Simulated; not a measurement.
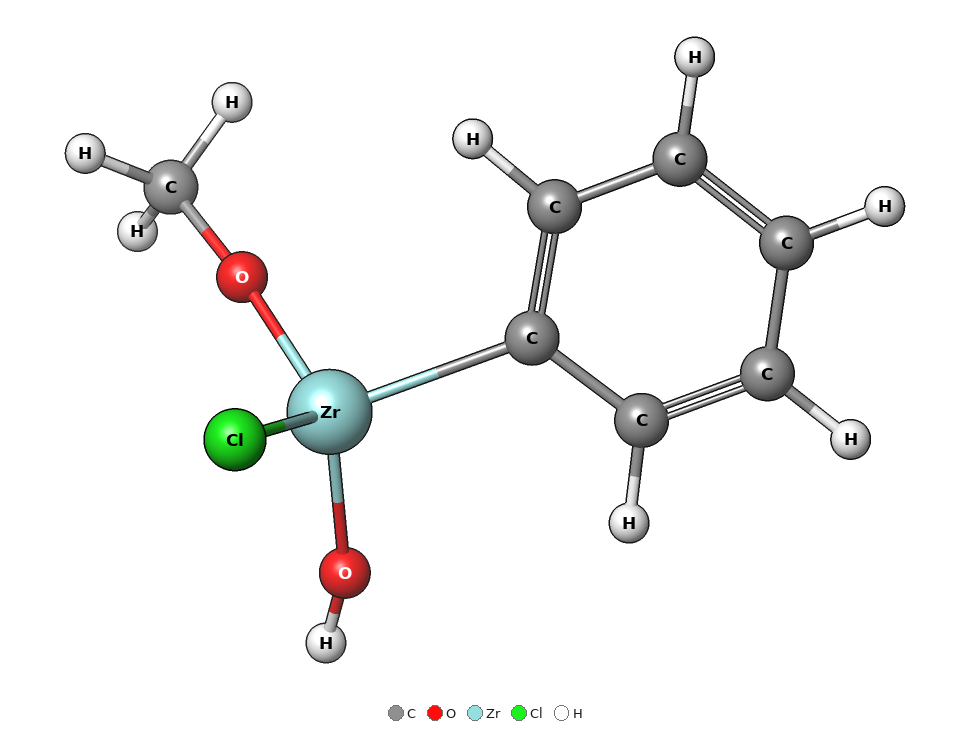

The structure as it stands in the input.

Input file:

```yaml
crystal:
  periodic: [false, false, false]
  atoms:
    - {symbol: C, position_ang: [2.708913, 2.355460, 0.969110]}
    - {symbol: O, position_ang: [1.778407, 1.857218, 0.062343]}
    - {symbol: Zr, position_ang: [0.627541, 1.208093, -1.297582]}
    - {symbol: O, position_ang: [1.538897, 0.333872, -2.736502]}
    - {symbol: Cl, position_ang: [-0.838230, 2.926461, -2.038257]}
    - {symbol: C, position_ang: [-0.574126, -0.362218, -0.302286]}
    - {symbol: C, position_ang: [-1.065059, -0.160754, 0.993820]}
    - {symbol: C, position_ang: [-1.879017, -1.096131, 1.615687]}
    - {symbol: C, position_ang: [-2.219775, -2.264943, 0.949928]}
    - {symbol: C, position_ang: [-1.745445, -2.493400, -0.333703]}
    - {symbol: C, position_ang: [-0.932865, -1.551571, -0.948550]}
    - {symbol: H, position_ang: [3.728220, 2.166800, 0.618241]}
    - {symbol: H, position_ang: [2.580443, 1.870946, 1.941804]}
    - {symbol: H, position_ang: [2.575720, 3.434131, 1.095519]}
    - {symbol: H, position_ang: [2.210803, 0.107241, -3.373587]}
    - {symbol: H, position_ang: [-0.810949, 0.745474, 1.539156]}
    - {symbol: H, position_ang: [-2.248177, -0.915954, 2.619628]}
    - {symbol: H, position_ang: [-2.854869, -2.999306, 1.432970]}
    - {symbol: H, position_ang: [-2.009913, -3.407324, -0.854704]}
    - {symbol: H, position_ang: [-0.570539, -1.754095, -1.953014]}
basis:
  gaussian: {orbitals: def2-SVP}
hamiltonian: {xc: {name: BLYP}}
md: {timestep: 1 fs, n_steps: 50, ensemble: nvt_langevin, temperature: 1500, initial_velocities: maxwell_boltzmann, friction: 0.01, seed: 302}
```

It was started with:

```sh
dft run in.yaml --threads 4 --pin off --events-out ev --progress --plain --max-ram 66560MiB --backend cuda --devices 0, --max-vram 37GiB
```

Output (its end):

```
mean field -25287.44709218 eV, -929.2965401903 hartree, gradient 3.8e-5 eV, S^2 0.000000; 1 other end points of the search recorded, 0 dependent functions left out
the calculation of the forces begins
reference -25287.44763878 eV, -929.2965602776 hartree; 48, 48 occupied and 172, 172 virtual orbitals, 2387 factors
md step    50: t =    50.00 fs  T =  1026.3 K  F+E_penalty+E_count = -25287.44709218 eV  E_kin = 2.653144 eV  (39 SCF iters)
Total energy: -25287.44763878 eV, -929.2965602776 hartree
Atom 0 at     2.500553     2.376458     1.236952 Å, force     2.882039    -0.471886    -4.042493 eV/Å
Atom 1 at     2.259570     1.747295    -0.149969 Å, force    -0.804615     0.974681     1.280195 eV/Å
Atom 2 at     0.719686     1.418538    -1.354826 Å, force    -0.807701    -1.790600     1.052654 eV/Å
Atom 3 at     1.332524     0.365885    -2.845793 Å, force     1.278473    -1.264801     0.431343 eV/Å
Atom 4 at    -1.071573     2.799416    -2.107145 Å, force    -0.035158     0.374836     0.089653 eV/Å
Atom 5 at    -0.500079    -0.616836    -0.403289 Å, force    -0.101592    -1.031993    -0.335944 eV/Å
Atom 6 at    -0.789497    -0.570221     1.012206 Å, force    -1.378296    -0.866212    -2.039447 eV/Å
Atom 7 at    -1.697294    -1.518520     1.710788 Å, force    -0.948754     1.091543    -1.180803 eV/Å
Atom 8 at    -2.242631    -2.642460     1.088036 Å, force     3.284559     1.109246    -3.505934 eV/Å
Atom 9 at    -1.691640    -2.767659    -0.400445 Å, force    -3.166275    -3.999656     3.592867 eV/Å
Atom 10 at    -1.032734    -1.948411    -1.198177 Å, force     3.448739     4.872292    -0.712156 eV/Å
Atom 11 at     2.859325     3.429034     1.067839 Å, force    -0.301736    -0.410547     0.173273 eV/Å
Atom 12 at     3.370972     1.777202     1.594657 Å, force    -0.597707     0.211849     0.626697 eV/Å
Atom 13 at     1.595088     2.342585     1.744061 Å, force    -1.918215    -0.204723     1.756218 eV/Å
Atom 14 at     1.897659    -0.357932    -2.397371 Å, force    -0.640782     0.852332    -1.065741 eV/Å
Atom 15 at    -0.627376     0.393093     1.508970 Å, force     0.331750     0.049844     0.414074 eV/Å
Atom 16 at    -2.341190    -1.044570     2.462667 Å, force     0.610978    -0.204468     1.195228 eV/Å
Atom 17 at    -2.857684    -3.441994     1.540436 Å, force    -0.041012     0.385264    -0.255140 eV/Å
Atom 18 at    -1.943603    -3.759034    -0.803175 Å, force    -0.294161    -0.201015    -0.326334 eV/Å
Atom 19 at    -0.729642    -2.158753    -2.364507 Å, force    -0.800533     0.524010     2.851791 eV/Å
Dipole moment:     0.531725     0.208765     0.511101 e Å
```

The calculation finished and met its thresholds.

Time and hardware: the run behind this (20 atoms in its input) took 91 s of wall time on one NVIDIA H100 GPU, with 4 threads of AMD EPYC 7R13. The host and GPU were shared, so the time is rough. The program was a development build.
